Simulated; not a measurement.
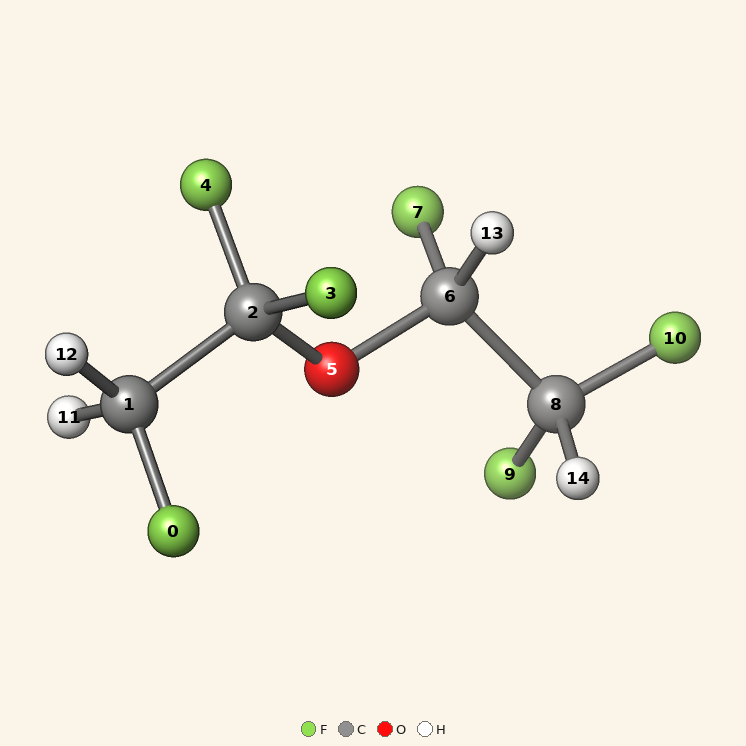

The picture shows the input geometry. Atoms are numbered from 0, in the order of the input.

Input:

```yaml
crystal:
  periodic: [false, false, false]
  atoms:
    - {symbol: F, position_ang: [-1.774210, 1.796539, -1.256090]}
    - {symbol: C, position_ang: [-0.688418, 1.287375, -1.907820]}
    - {symbol: C, position_ang: [0.330283, 0.789483, -0.905212]}
    - {symbol: F, position_ang: [0.745502, 1.796837, -0.102132]}
    - {symbol: F, position_ang: [1.425278, 0.373024, -1.577808]}
    - {symbol: O, position_ang: [-0.204973, -0.218408, -0.160361]}
    - {symbol: C, position_ang: [0.610687, -0.802636, 0.804413]}
    - {symbol: F, position_ang: [1.248690, -1.878715, 0.283111]}
    - {symbol: C, position_ang: [-0.299460, -1.247389, 1.940974]}
    - {symbol: F, position_ang: [-1.139815, -2.207076, 1.518182]}
    - {symbol: F, position_ang: [0.463841, -1.754529, 2.931900]}
    - {symbol: H, position_ang: [-0.996346, 0.451208, -2.538975]}
    - {symbol: H, position_ang: [-0.221794, 2.069856, -2.510384]}
    - {symbol: H, position_ang: [1.360657, -0.100637, 1.179989]}
    - {symbol: H, position_ang: [-0.881723, -0.405731, 2.329614]}
basis:
  gaussian: {orbitals: def2-SVP}
hamiltonian: {xc: {name: BLYP}, dispersion: d3bj}
md: {timestep: 0.5 fs, n_steps: 50, ensemble: nvt_langevin, temperature: 1500, initial_velocities: maxwell_boltzmann, friction: 0.01, seed: 31}
```

Command:

```sh
dft run in.yaml --threads 4 --pin off --events-out ev --progress --plain --max-ram 66560MiB --backend cuda --devices 0, --max-vram 37GiB
```

Result (its end):

```
mean field -22538.20261585 eV, -828.2636691901 hartree, gradient 1.1e-5 eV, S^2 0.000000; 0 other end points of the search recorded, 0 dependent functions left out
the calculation of the forces begins
reference -22538.20290777 eV, -828.2636799181 hartree; 45, 45 occupied and 129, 129 virtual orbitals, 1895 factors
1895 factors; their error is unknown
mean field -22538.20261585 eV, -828.2636691901 hartree, gradient 2.0e-5 eV, S^2 0.000000; 1 other end points of the search recorded, 0 dependent functions left out
the calculation of the forces begins
reference -22538.20290777 eV, -828.2636799181 hartree; 45, 45 occupied and 129, 129 virtual orbitals, 1895 factors
md step    50: t =    25.00 fs  T =   843.3 K  F+E_penalty+E_count = -22538.79444035 eV  E_kin = 1.635033 eV  (31 SCF iters, 3 dispersion substeps)
Total energy: -22538.79473228 eV, -828.2854290674 hartree
Atom 0 at    -1.631572     1.878414    -1.169452 Å, force    -0.764997     0.441675     0.460475 eV/Å
Atom 1 at    -0.686430     1.346215    -1.984768 Å, force     0.849555    -0.828733     0.974482 eV/Å
Atom 2 at     0.471486     0.759079    -1.039041 Å, force    -1.547288     1.654882     2.008628 eV/Å
Atom 3 at     0.957472     1.520346     0.143112 Å, force    -0.978003     0.477030    -2.229106 eV/Å
Atom 4 at     1.626599     0.531576    -1.670236 Å, force    -0.026628    -1.079422    -0.555795 eV/Å
Atom 5 at    -0.314496    -0.247825    -0.462151 Å, force     2.635400    -1.844074     2.529620 eV/Å
Atom 6 at     0.384780    -0.825603     0.826982 Å, force     1.172042     3.617593    -0.759903 eV/Å
Atom 7 at     1.319073    -1.708314     0.506691 Å, force     0.725017    -1.242348    -1.267886 eV/Å
Atom 8 at    -0.451523    -1.323022     1.906023 Å, force    -1.916032     0.789678     1.810711 eV/Å
Atom 9 at    -1.256917    -2.298236     1.451440 Å, force    -1.053478    -0.519093     0.422206 eV/Å
Atom 10 at     0.451300    -1.851915     2.797569 Å, force    -0.073908    -0.396274     0.485043 eV/Å
Atom 11 at    -1.070305     0.425606    -2.465538 Å, force    -0.045027    -0.104249    -0.116473 eV/Å
Atom 12 at    -0.466994     2.050135    -2.764430 Å, force     0.978558     0.919306    -0.677708 eV/Å
Atom 13 at     0.893548    -0.017195     1.452565 Å, force    -0.142013    -0.054764    -1.554854 eV/Å
Atom 14 at    -0.962887    -0.417352     2.527448 Å, force     0.186801    -1.831208    -1.529440 eV/Å
Dipole moment:    -0.108399     0.210341    -0.222562 e Å
```

The run converged.

Cost: the run behind this (15 atoms in its input) needed 44 s of wall time on one NVIDIA H100 GPU, with 4 threads of AMD EPYC 7R13. The host and GPU were shared, so the time is rough. The program was a development build.
